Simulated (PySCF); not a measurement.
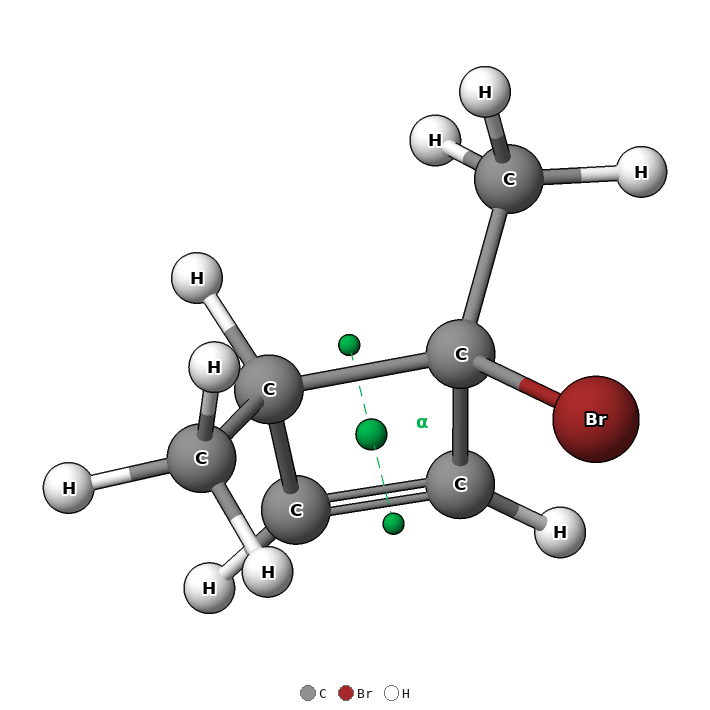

The small points mark where nucleus-independent chemical shifts (NICS) were computed: at the centre of each lettered ring and 1 Å above and below it. Computed geometry: PBE0-D3(BJ)/def2-SVP optimisation. No frequency run is at hand to confirm it as a minimum. Method: GIAO PBE0/pcSseg-1 NMR shielding, non-relativistic, IEF-PCM chloroform (PySCF 2.14.0).

Give NICS(0), NICS(1) and the out-of-plane component NICS(1)zz for each ring (means of the two sides).

```json
{"ring": "α", "members": "C4", "NICS(0)": "0.1", "NICS(1)": "−2.5", "NICS(1)zz": "1.8"}
```

Values in ppm.

Timing: the PBE0/pcSseg-1 NMR shielding run behind this (16 atoms in its input) took 30 s of wall time on one thread (processor not recorded).
